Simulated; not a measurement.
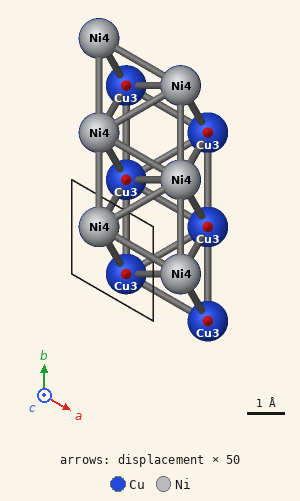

This is a relaxation of crystalline Cu$_{3}$Ni (a generated structure, set up in P-6m2) (coarse preliminary run). The starting structure is drawn; red arrows show the displacements (the part carried along by the change of the cell is left out), magnified 50 times.

The picture is a ball-and-stick view of the cell of the calculation, repeated 2 × 3 × 1 with one cell outlined, seen along the c axis.

Method: DFT PBE, scalar-relativistic, plane waves, PAW.

The input:
```yaml
crystal:
  lattice:
    - [2.60791586, 0.0, 0.0]
    - [-1.30395793, 2.25852138, 0.0]
    - [0.0, 0.0, 8.21309869]
  atoms:
    - { symbol: Cu, position: [0.33333333, 0.66666667, 0.5] }
    - { symbol: Cu, position: [0.66666667, 0.33333333, 0.25] }
    - { symbol: Cu, position: [0.66666667, 0.33333333, 0.75] }
    - { symbol: Ni, position: [0.33333333, 0.66666667, 0.0], spin: 2.0 }
basis:
  ecutwfc: 420
kpoints:
  mp_grid: { grid: [6, 6, 2] }
hamiltonian:
  xc: pbe
scf:
  occupations: { method: gaussian, width: 0.1 }
  lower_state_search: "off"
output:
  forces: true
  stress: true
  eigenvalues: true
  populations: true
magnetization:
  spin_polarized: true
relax:
  adjacent_minimum: "off"
  f_tol: 0.04
  max_steps: 70
  cell: { stress_tol: 0.4 }
```

Command:
```bash
dft run input.yaml --threads 1 --pin off --max-ram 2560MiB --backend cpu --events-out ev --progress --plain --runs-dir out
```

### Describe the change and its energy.

Over 3 accepted moves (4 points after the start) the energy falls by 24.2 meV per atom. The largest force component goes from 0.24 to 0.00074 eV/Å. Pressure: −5.30 GPa at the start and 0.17 GPa at the end. At 1 point the geometry stayed and the basis and grid were re-selected for the new cell (energy shift of 0.4 meV per atom at most each time). The largest moves relative to the cell, 0.032 Å, are those of Cu2 and Cu3. Cu2 goes along −c. Ni stays in place. The volume changes by −4.0 %, with a = b 2.608 → 2.527 Å (−3.1 %), c 8.213 → 8.400 Å (+2.3 %). Near-neighbour distances that change, for instance: Ni4–Ni4 2.608 → 2.527 Å, Cu1–Cu1 2.608 → 2.527 Å, Cu1–Cu2 2.546 → 2.583 Å, Cu2–Ni4 2.546 → 2.531 Å. The space group stays P-6m2 (No. 187). The program noted that the starting moments weren't kept. Cost: 24 s on 1 thread of AMD EPYC 9R45 96-Core Processor (Zen 5), with other jobs on the host, peak memory 0.39 GiB.

Limits of the set-up: the k-point mesh is coarse for a cell with partly filled bands.
